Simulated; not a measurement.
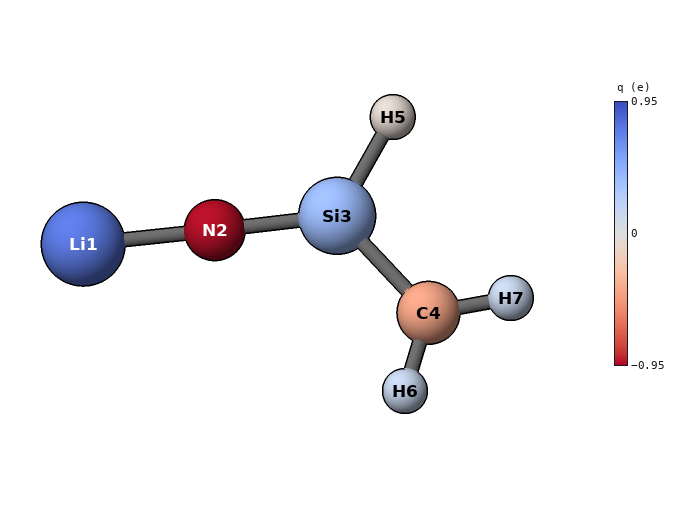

Atoms are coloured by their Mulliken charges. Charge 0, doublet. The geometry was computed by an optimisation with PBE0-D4/def2-TZVP. No frequency run is at hand to confirm it as a minimum. Method: UKS PBE0-D4/def2-TZVP.

List the Mulliken charges.

```json
{"atom": "Li1", "value (e)": "0.73"}
{"atom": "N2", "value (e)": "−0.92"}
{"atom": "Si3", "value (e)": "0.38"}
{"atom": "C4", "value (e)": "−0.40"}
{"atom": "H5", "value (e)": "−0.05"}
{"atom": "H6", "value (e)": "0.14"}
{"atom": "H7", "value (e)": "0.13"}
```

Mulliken values depend strongly on the basis set and can even reverse the polarity of a bond.

Timing: the PBE0-D4/def2-TZVP run behind this (7 atoms in its input) took 30 s (wall time) on 2 threads of Arm Neoverse V2. The host was shared, and the program was a development build.
